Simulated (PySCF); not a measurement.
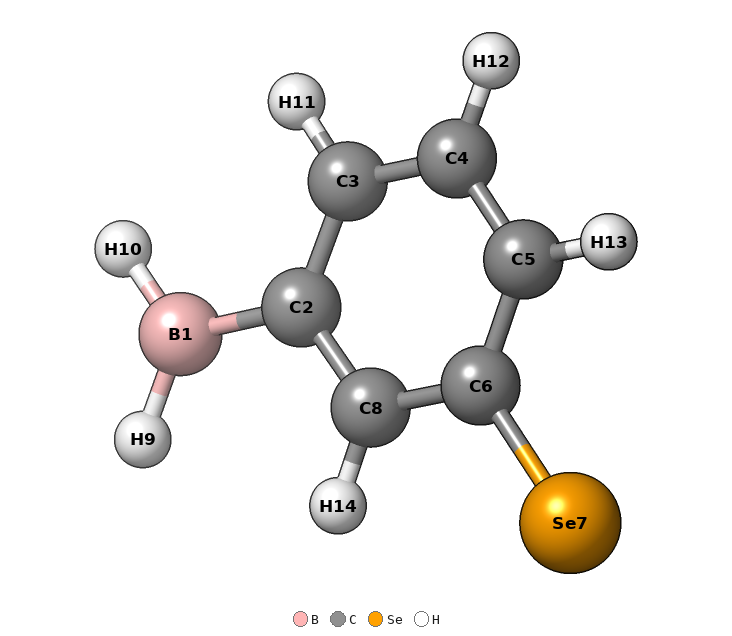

State: charge −1, singlet. The geometry was computed by an optimisation with GFN2-xTB. No frequency run is at hand to confirm it as a minimum. Electric field gradients from the ground-state density, B3LYP/pcJ-1 (pcSseg-1 on Se) (PySCF 2.14.0), non-relativistic apart from any core potentials.

Give the largest field-gradient component, the quadrupole coupling constant and the asymmetry for 11B at B1 (Q = 40.59 mb).

```json
{"atom": "B1", "V_zz (a.u.)": "0.540", "e²qQ/h (MHz)": "5.15", "η": "0.09"}
```

The geometry is semi-empirical. Around B, Se such bond lengths and angles can be off by a tenth of an ångström or more and by several degrees, and values that hang on the shape move with them.

Time and hardware: the PySCF run behind this (14 atoms in its input) took 3.1 min (wall time) on one thread of Arm Neoverse N1, with a peak memory of 1.2 GiB. The host was shared with other jobs.
